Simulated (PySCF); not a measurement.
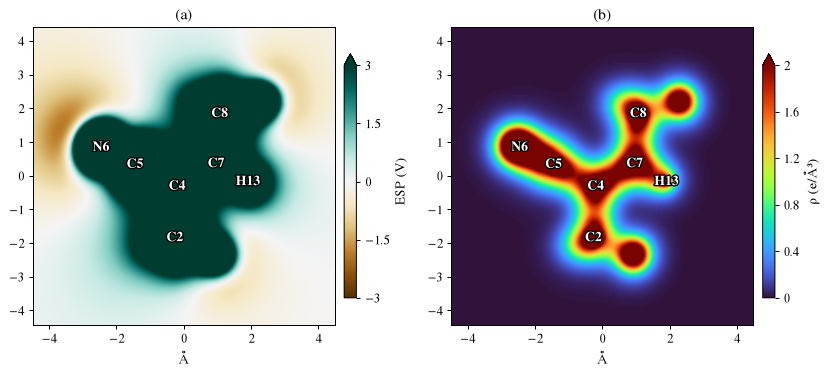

Figure. C6H6F2N (doublet). (a) molecular electrostatic potential; (b) electron density on the plane of atoms C2, C4 and C7.

Geometry: GFN2-xTB.

Method: PySCF 2.14.0, density-fitted response routines, UKS B3LYP, pcH-1 on C F H N, non-relativistic, mean-field spin-orbit, GIAO.

The calculation's input:

```
{"job": {"kind": "epr", "basis": "pcH-1"}, "charge": 0, "multiplicity": 2}
C      2.168779    -0.356484    -0.829732
C      1.611834     0.079243     0.456005
F      1.821961     1.419860     0.674680
C      0.107106    -0.189660     0.362965
C     -0.267652    -1.534395     0.565974
N     -0.559152    -2.629079     0.743035
C     -0.778431     0.762925     0.052911
C     -2.244474     0.529156    -0.089349
F     -2.802888     1.499390    -0.878435
H      2.329868    -1.400093    -1.007526
H      2.238384     0.346841    -1.635510
H      2.036748    -0.455577     1.317529
H     -0.450556     1.783067    -0.089867
H     -2.468942    -0.439115    -0.550580
H     -2.747000     0.591910     0.885989
```

Command:

```sh
OMP_NUM_THREADS=1 python probes_run.py task.json out
```

Q: Describe what can be read from this map.

A: Atoms in the plane: C, N and H. C–N (1.15 Å): the density is about 3.6 e/Å³ at the midpoint. C–C (1.34 Å): the density is about 2.3 e/Å³ at the midpoint. C–H (1.08 Å): the density is about 2.1 e/Å³ at the midpoint. C–C (1.41 Å): the density is about 2 e/Å³ at the midpoint. C–C (1.49 Å): the density is about 1.8 e/Å³ at the midpoint. Outside the dense part of the molecule the potential is most negative (−1.9 V) near N6.

The PySCF run behind this (15 atoms in its input) took 68 s of wall time on one thread of Arm Neoverse V2, with a peak memory of 0.97 GiB. The host was shared with other jobs.
